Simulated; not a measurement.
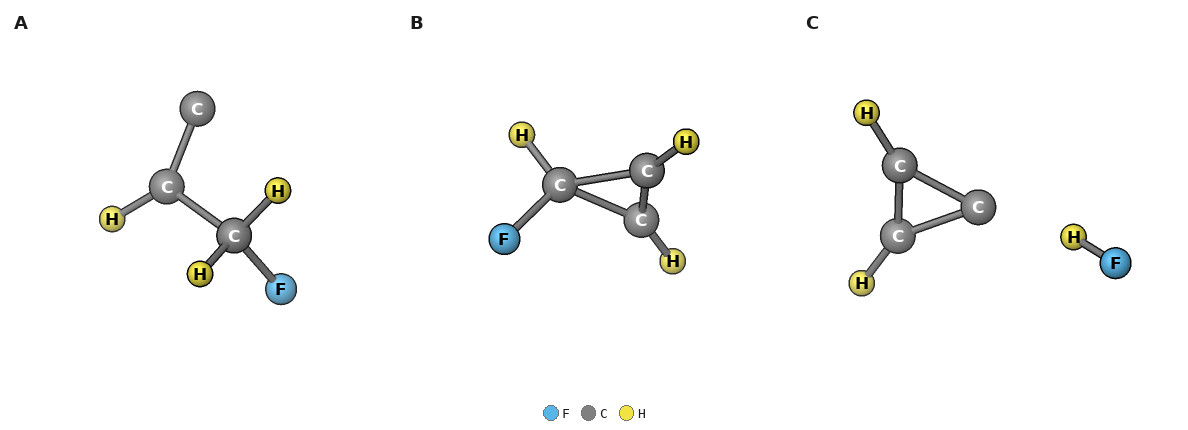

3 stationary structures of one formula. Geometries: PBE-D4/def2-SVP. Electronic energies: PBE-D4/def2-SVP, without zero-point energy. No frequency run is at hand to confirm each as a minimum. Each is one conformer, not always the lowest.

Rank them by energy, lowest first.

Answer. B is lowest (Cs); C lies 41.6 kcal/mol above it, A lies 45.8 kcal/mol above it (C1).

Time and hardware: 3 timed runs behind this (inputs of 7 atoms) took 15 to 25 s of wall time each, on 2 threads of Arm Neoverse V1. The hosts were shared with other jobs. The program was a development build.
